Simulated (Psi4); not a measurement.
## Excited-state calculation, with input and output: SiHF₂ (part 1 of 2)

The run: excited-state calculation of SiHF₂, multiplicity 2, SMILES F[SiH]F. Method and program: TDHF/jun-cc-pVTZ, UHF (Psi4 1.11).

The geometry comes from this level: GFN2-xTB.

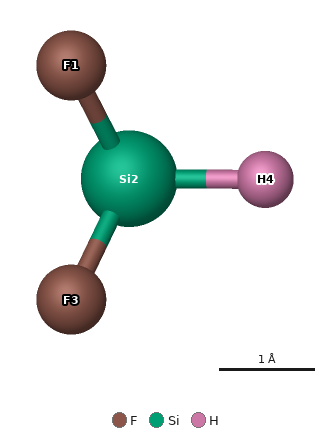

Fig. 1: The structure as given in the input (ball-and-stick view, seen at a tilt; atoms are numbered from 1 in the order of the input). Bond lengths as drawn: F–Si 1.61 Å and H–Si 1.44 Å.

## Input (input.inp)
```python
memory 1.6 GB

molecule {
  0 2
  F      1.226950     0.652980    -0.410280
  Si    -0.028060    -0.342890    -0.301090
  F     -1.234200     0.716240    -0.252780
  H      0.035310    -1.026330     0.964150
  symmetry c1
  no_reorient
  no_com
}

set globals {
  basis                   jun-cc-pVTZ
  reference               uhf
  save_jk                 true
  scf_initial_accelerator none
  df_scf_guess            false
  s_orthogonalization     symmetric
}

from psi4.driver.procrouting.response.scf_response import tdscf_excitations
e, wfn = energy('hf', return_wfn=True)
states = tdscf_excitations(wfn, states=8, tda=False)
```

Hardware: 1 thread of Intel Xeon @ 3.00GHz (Skylake/Cascade Lake), 64 GiB of memory available, shared host.

Run as:
```bash
psi4 -i input.inp -o input.out -n 1
```

## Output
```
Psi4 1.11 release

   => Loading Basis Set <=

    Name: JUN-CC-PVTZ
    Role: ORBITAL
    Keyword: BASIS

         ---------------------------------------------------------
                                   SCF
                              UHF Reference
                        1 Threads,   1525 MiB Core
         ---------------------------------------------------------

  ==> Geometry <==

    Molecular point group: c1
    Full point group: C1

    Geometry (in Angstrom), charge = 0, multiplicity = 2:

       Center              X                  Y                   Z               Mass
    ------------   -----------------  -----------------  -----------------  -----------------
         F            1.226950000000     0.652980000000    -0.410280000000    18.998403162730
         SI          -0.028060000000    -0.342890000000    -0.301090000000    27.976926534650
         F           -1.234200000000     0.716240000000    -0.252780000000    18.998403162730
         H            0.035310000000    -1.026330000000     0.964150000000     1.007825032230

  Running in c1 symmetry.

  Rotational constants: A =      0.56507  B =      0.26825  C =      0.20405 [cm^-1]
  Rotational constants: A =  16940.32177  B =   8041.91496  C =   6117.25319 [MHz]
  Nuclear repulsion =  109.410123050686863

  Charge       = 0
  Multiplicity = 2
  Electrons    = 33
  Nalpha       = 17
  Nbeta        = 16

  ==> Algorithm <==

  SCF Algorithm Type is DF.
  DIIS enabled.
  MOM disabled.
  Fractional occupation disabled.
  Guess Type is SAD.
  Energy threshold   = 1.00e-06
  Density threshold  = 1.00e-06
  Integral threshold = 1.00e-12

  ==> Primary Basis <==

  Basis Set: JUN-CC-PVTZ
    Blend: JUN-CC-PVTZ
    Number of shells: 47
    Number of basis functions: 135
    Number of Cartesian functions: 154
    Spherical Harmonics?: true
    Max angular momentum: 3

   => Loading Basis Set <=

    Name: (JUN-CC-PVTZ AUX)
    Role: JKFIT
    Keyword: DF_BASIS_SCF

  ==> Integral Setup <==

  DFHelper Memory: AOs need 0.053 GiB; user supplied 1.118 GiB.
  SCF_SUBTYPE=INCORE selected. In-core MEM_DF algorithm will be used.
  Using in-core AOs.

  ==> MemDFJK: Density-Fitted J/K Matrices <==

    J tasked:                   Yes
    K tasked:                   Yes
    wK tasked:                   No
    Memory [MiB]:              1144
    Algorithm:                 Core
    Schwarz Cutoff:           1E-12
    Mask sparsity (%):       0.5816
    Fitting Condition:        1E-10

   => Auxiliary Basis Set <=

  Basis Set: (JUN-CC-PVTZ AUX)
    Blend: JUN-CC-PVTZ-JKFIT
    Number of shells: 109
    Number of basis functions: 357
    Number of Cartesian functions: 432
    Spherical Harmonics?: true
    Max angular momentum: 4

    Using symmetric orthogonalization.
  Minimum eigenvalue in the overlap matrix is 5.1624602424E-04.
  Reciprocal condition number of the overlap matrix is 8.0618369395E-05.

  ==> Pre-Iterations <==

  SCF Guess: Superposition of Atomic Densities via on-the-fly atomic UHF (no occupation information).

   -------------------------
    Irrep   Nso     Nmo
   -------------------------
     A        135     135
   -------------------------
    Total     135     135
   -------------------------

  ==> Iterations <==

                           Total Energy        Delta E     RMS |[F,P]|

   @DF-UHF iter SAD:  -487.67550749134114   -4.87676e+02   0.00000e+00
   @DF-UHF iter   1:  -488.49437853362900   -8.18871e-01   3.30451e-03 DIIS
   @DF-UHF iter   2:  -488.54431843128054   -4.99399e-02   2.28148e-03 DIIS
   @DF-UHF iter   3:  -488.56918575336198   -2.48673e-02   2.08073e-04 DIIS
   @DF-UHF iter   4:  -488.57027041469246   -1.08466e-03   5.80377e-05 DIIS
   @DF-UHF iter   5:  -488.57036859860642   -9.81839e-05   1.57404e-05 DIIS
   @DF-UHF iter   6:  -488.57037636971290   -7.77111e-06   4.60292e-06 DIIS
   @DF-UHF iter   7:  -488.57037707802255   -7.08310e-07   1.69258e-06 DIIS
   @DF-UHF iter   8:  -488.57037718683955   -1.08817e-07   3.54639e-07 DIIS
  Energy and wave function converged.

  ==> Post-Iterations <==

   @Spin Contamination Metric:   4.195541157E-03
   @S^2 Expected:                7.500000000E-01
   @S^2 Observed:                7.541955412E-01
   @S   Expected:                5.000000000E-01
   @S   Observed:                5.000000000E-01

    Orbital Energies [Eh]
    ---------------------

    Alpha Occupied:

       1A    -68.875137     2A    -26.301190     3A    -26.301178
       4A     -6.215954     5A     -4.326936     6A     -4.319589
       7A     -4.318324     8A     -1.613126     9A     -1.590889
      10A     -0.808538    11A     -0.719806    12A     -0.704353
      13A     -0.699369    14A     -0.665651    15A     -0.641450
      16A     -0.596092    17A     -0.392392

    Alpha Virtual:

      18A      0.044971    19A      0.047692    20A      0.059125
      21A      0.068570    22A      0.122617    23A      0.126246
      24A      0.160388    25A      0.162986    26A      0.166019
      27A      0.166973    28A      0.209885    29A      0.265958
      30A      0.273807    31A      0.283237    32A      0.285246
      33A      0.290430    34A      0.295227    35A      0.308664
      36A      0.373719    37A      0.401554    38A      0.460266
      39A      0.465819    40A      0.475371    41A      0.494481
      42A      0.524282    43A      0.526898    44A      0.577407
      45A      0.619201    46A      0.750412    47A      0.783707
      48A      0.812118    49A      0.946544    50A      0.956382
      51A      1.005773    52A      1.008123    53A      1.011434
      54A      1.035540    55A      1.058251    56A      1.082778
      57A      1.117104    58A      1.120866    59A      1.137317
      60A      1.229751    61A      1.276850    62A      1.278318
      63A      1.326151    64A      1.329897    65A      1.358774
      66A      1.380964    67A      1.420964    68A      1.471440
      69A      1.477568    70A      1.568031    71A      1.605187
      72A      1.658029    73A      1.665102    74A      1.685401
      75A      1.743098    76A      1.759472    77A      1.855582
      78A      1.859400    79A      2.375230    80A      2.512799
      81A      2.658903    82A      2.754833    83A      2.866705
      84A      2.905926    85A      2.921772    86A      2.929789
      87A      2.965558    88A      2.983751    89A      3.001262
      90A      3.121314    91A      3.151171    92A      3.161557
      93A      3.361551    94A      3.511207    95A      3.595894
      96A      3.687696    97A      3.900471    98A      3.927579
      99A      4.250651   100A      4.325600   101A      4.337502
     102A      4.758107   103A      5.326736   104A      5.342322
     105A      5.347074   106A      5.381762   107A      5.590318
     108A      5.865424   109A      5.867039   110A      7.367653
     111A      7.384870   112A      7.386208   113A      7.389593
     114A      7.393661   115A      7.412295   116A      7.413701
     117A      7.461237   118A      7.548519   119A      7.551481
     120A      7.562656   121A      7.595727   122A      7.665395
     123A      7.686596   124A      9.311364   125A      9.335774
     126A      9.346486   127A      9.350970   128A      9.384125
     129A      9.407650   130A      9.409154   131A      9.498739
     132A      9.539613   133A      9.598825   134A     12.707612
     135A     13.224621

    Beta Occupied:

       1A    -68.868926     2A    -26.298235     3A    -26.298220
       4A     -6.205877     5A     -4.315604     6A     -4.314980
       7A     -4.305996     8A     -1.604731     9A     -1.582504
      10A     -0.788056    11A     -0.709051    12A     -0.698771
      13A     -0.677105    14A     -0.651027    15A     -0.638925
      16A     -0.561140

    Beta Virtual:

      17A      0.014963    18A      0.048913    19A      0.051067
      20A      0.066500    21A      0.089972    22A      0.139302
      23A      0.141770    24A      0.161959    25A      0.166678
      26A      0.176491    27A      0.176670    28A      0.217784
      29A      0.270276    30A      0.278503    31A      0.286995
      32A      0.294029    33A      0.298164    34A      0.310053
      35A      0.315902    36A      0.379495    37A      0.440118
      38A      0.479583    39A      0.491225    40A      0.495912
      41A      0.503632    42A      0.537817    43A      0.546145
      44A      0.589899    45A      0.646986    46A      0.760161
      47A      0.796883    48A      0.823466    49A      0.950135
      50A      0.975842    51A      1.008807    52A      1.012825
      53A      1.016386    54A      1.049894    55A      1.060429
      56A      1.095520    57A      1.123571    58A      1.127415
      59A      1.140849    60A      1.240996    61A      1.286653
      62A      1.290458    63A      1.344148    64A      1.351803
      65A      1.383841    66A      1.391773    67A      1.435881
      68A      1.473723    69A      1.500252    70A      1.575863
      71A      1.608054    72A      1.663454    73A      1.682746
      74A      1.692061    75A      1.750073    76A      1.768808
      77A      1.861549    78A      1.864506    79A      2.382235
      80A      2.516360    81A      2.689444    82A      2.772471
      83A      2.870128    84A      2.908928    85A      2.923504
      86A      2.933396    87A      2.967707    88A      2.988675
      89A      3.007214    90A      3.123266    91A      3.155798
      92A      3.166372    93A      3.369246    94A      3.515990
      95A      3.603517    96A      3.695957    97A      3.910214
      98A      3.935336    99A      4.261846   100A      4.334797
     101A      4.346697   102A      4.764320   103A      5.333361
     104A      5.343854   105A      5.353656   106A      5.383680
     107A      5.594316   108A      5.870713   109A      5.872286
     110A      7.369649   111A      7.386468   112A      7.388237
     113A      7.390962   114A      7.395462   115A      7.414069
     116A      7.415064   117A      7.463423   118A      7.551120
     119A      7.553589   120A      7.564898   121A      7.597158
     122A      7.667482   123A      7.688713   124A      9.315152
     125A      9.340367   126A      9.349580   127A      9.355889
     128A      9.387356   129A      9.412373   130A      9.413984
     131A      9.500881   132A      9.543620   133A      9.602761
     134A     12.710465   135A     13.227491

    Final Occupation by Irrep:
              A
    DOCC [    16 ]
    SOCC [     1 ]
    NA   [    17 ]
    NB   [    16 ]

  @DF-UHF Final Energy:  -488.57037718683955

   => Energetics <=

    Nuclear Repulsion Energy =            109.4101230506868632
    One-Electron Energy =                -898.3519196263904405
    Two-Electron Energy =                 300.3714193888640693
    Total Energy =                       -488.5703771868395506

  UHF NO Occupations:
  HONO-2 :   15  A 1.9997938
  HONO-1 :   16  A 1.9982536
  HONO-0 :   17  A 1.0000000
  LUNO+0 :   18  A 0.0017464
  LUNO+1 :   19  A 0.0002062
  LUNO+2 :   20  A 0.0000950
  LUNO+3 :   21  A 0.0000205

Computation Completed

Properties will be evaluated at   0.000000,   0.000000,   0.000000 [a0]

Properties computed using the SCF density matrix

 Multipole Moments:

 ------------------------------------------------------------------------------------
     Multipole            Electronic (a.u.)      Nuclear  (a.u.)        Total (a.u.)
 ------------------------------------------------------------------------------------
```

Timing: the Psi4 run behind this (4 atoms in its input) took 16 s of wall time on one thread of Intel Xeon Platinum 8275CL (Skylake/Cascade Lake). The machine was shared with other jobs.
